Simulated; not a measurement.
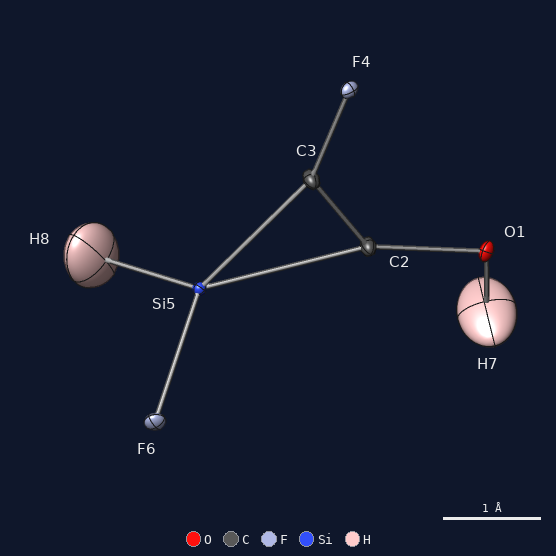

Displacement ellipsoids at the 50 % level, enlarged 1.5 times, from the internal vibrations of the free molecule (harmonic, no overall translation or rotation; no half-axis is drawn under 0.075 Å). Vibrations computed with RKS PBE0-D4/def2-TZVP. Temperature: 0 K (zero-point motion alone).

Which atom has the largest mean-square displacement?

Answer. H7, with U_eq = 0.0206 Å².

Does H7 move more along its bond or across it?

Answer. Across it: the root-mean-square amplitude is 0.078 Å along the bond and up to 0.197 Å across, since bending and torsion are softer than stretching.

List U_eq and the three principal root-mean-square amplitudes for each kind of atom.

| atom | U_eq (Å²) | rms amplitudes (Å) |
| --- | --- | --- |
| O1 | 0.0017 | 0.032, 0.041, 0.049 |
| C2 | 0.0018 | 0.036, 0.038, 0.052 |
| C3 | 0.0019 | 0.035, 0.038, 0.054 |
| F4 | 0.0014 | 0.028, 0.038, 0.046 |
| Si5 | 0.00089 | 0.024, 0.032, 0.033 |
| F6 | 0.0019 | 0.026, 0.049, 0.052 |
| H7 | 0.0206 | 0.076, 0.132, 0.197 |
| H8 | 0.0194 | 0.090, 0.142, 0.174 |

Time and hardware: the PBE0-D4/def2-TZVP vibrational analysis behind this (8 atoms in its input) needed 1.8 min on 4 threads of Arm Neoverse V1. The host was shared with other jobs. The program was a development build.
